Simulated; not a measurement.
**NH₃ (singlet): trial inputs and their diagnosis at scale of all distances = 2.009**

3 inputs are run for NH₃ (singlet) as typed; the log has to tell whether the result can be used and what must change.

Computed with an electronic-structure code, Gaussian basis. Level: the settings change from run to run.

14 further runs of the same task are left out: 3 for a known fault of the program, 9 that didn't finish, 2 set aside as unsound or not needed.

## Step 1: The geometry

The geometry derives from a PBE0/def2-TZVP stationary point (not a proven minimum). All distances are scaled together.

4 atoms, charge 0, spin multiplicity 1.

Atoms are counted from 1 here; the program's logs count them from 0.

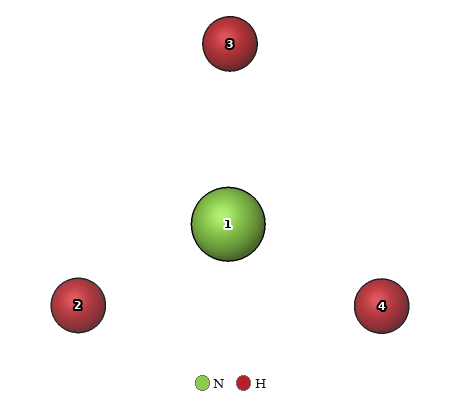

The geometry (nitrogen green, hydrogen red); atoms are numbered from 1 in the order of the file.

## Step 2: Attempt 1

The input, in.yaml:

```yaml
crystal:
  periodic: [false, false, false]
  atoms:
    - {symbol: N, position_ang: [0.000696, -0.000143, -0.133958]}
    - {symbol: H, position_ang: [1.885513, 0.026023, 0.630290]}
    - {symbol: H, position_ang: [-0.969544, 1.623694, 0.613760]}
    - {symbol: H, position_ang: [-0.925636, -1.647733, 0.617475]}
basis:
  gaussian: {orbitals: "6-31G*"}
correlation: {method: fic_mrcisd_q_relaxed, electrons: outside_noble_gas, active_space: {window: {electrons: 4, orbitals: 2}}}
frozen_core: true
```

On the command line:

```bash
dft run in.yaml --threads 1 --pin off --events-out ev --progress --plain --max-ram 2393MiB
```

Log:

```text
Error: YAML parse error: error: line 11 column 1: unknown field `frozen_core`, expected one of crystal, accuracy, basis, kpoints, hamiltonian, magnetization, projection, total_charge, correlation, batch, efield, external_charges, scf, relax, neb, saddle, md, ramp, phonons, dielectric, real_time, elastic, magnetic_configurations, gw, evaluate, workflow, output, checkpoint, execution
  --> <input>:11:1
   |
 9 |   gaussian: {orbitals: "6-31G*"}
10 | correlation: {method: fic_mrcisd_q_relaxed, electrons: outside_no…
11 | frozen_core: true
   | ^ unknown field `frozen_core`, expected one of crystal, accuracy, basis, kpoints, hamiltonian, magnetization, projection, total_charge, correlation, batch, efield, external_charges, scf, relax, neb, saddle, md, ramp, phonons, dielectric, real_time, elastic, magnetic_configurations, gw, evaluate, workflow, output, checkpoint, execution
```

Run time: 0.03 s. Hardware: 1 thread of Arm Neoverse V1, shared host.

Diagnosis: The run was refused. The input holds a key that the program doesn't read here. To mend it, remove it or spell it as the reference does.

## Step 3: Attempt 2

The input, in.yaml:

```yaml
crystal:
  periodic: [false, false, false]
  atoms:
    - {symbol: N, position_ang: [0.000696, -0.000143, -0.133958]}
    - {symbol: H, position_ang: [1.885513, 0.026023, 0.630290]}
    - {symbol: H, position_ang: [-0.969544, 1.623694, 0.613760]}
    - {symbol: H, position_ang: [-0.925636, -1.647733, 0.617475]}
basis:
  gaussian: {orbitals: 6-31G}
hamiltonian: {xc: r2scan}
correlation: {method: fic_mrcisd_q, electrons: all, active_space: {window: {electrons: 2, orbitals: 2}}}
accuracy: high
```

Same command.

Log:

```text
Error: invalid value for `correlation.active_space`: it starts from restricted Hartree–Fock orbitals; set hamiltonian.xc: hf without magnetization.spin_polarized
```

It took 0.03 s on 1 thread of Arm Neoverse V1, shared host.

Diagnosis: The run was refused. An active space is asked on a functional's orbitals. Fix: start from Hartree-Fock.

## Step 4: Attempt 3

The input, in.yaml:

```yaml
crystal:
  periodic: [false, false, false]
  atoms:
    - {symbol: N, position_ang: [0.000696, -0.000143, -0.133958]}
    - {symbol: H, position_ang: [1.885513, 0.026023, 0.630290]}
    - {symbol: H, position_ang: [-0.969544, 1.623694, 0.613760]}
    - {symbol: H, position_ang: [-0.925636, -1.647733, 0.617475]}
basis:
  gaussian: {orbitals: 6-31G, fitting: {mean_field: def2-universal-jkfit}}
magnetization: {spin_polarized: false, initial_magnetization: 1}
correlation: {method: sc_nevpt2, electrons: outside_noble_gas, active_space: {window: {electrons: 2, orbitals: 8}, states: [{multiplicity: 1, weights: [0.5, 1, 0.5]}]}}
```

Same command.

Log:

```text
Error: a molecule whose nuclei and cores have a total charge of 10 cannot have a net charge of 0 together with 1 unpaired electrons
```

Wall time 0.03 s (1 thread of Arm Neoverse V1, shared host).

Diagnosis: The run was refused. The number of unpaired electrons doesn't fit the electron count. To mend it, make charge and initial_magnetization agree.

## Step 5: How the runs ended

```csv
attempt,level,ended,cause,time
1,"MRCISD+Q(relaxed)(4,2)/6-31G*",refused,the input holds a key that the program doesn't read here,0.03 s
2,"MRCISD+Q(2,2)/6-31G",refused,an active space is asked on a functional's orbitals,0.03 s
3,"NEVPT2(2,8)/6-31G",refused,the number of unpaired electrons doesn't fit the electron count,0.03 s
```

3 refused.
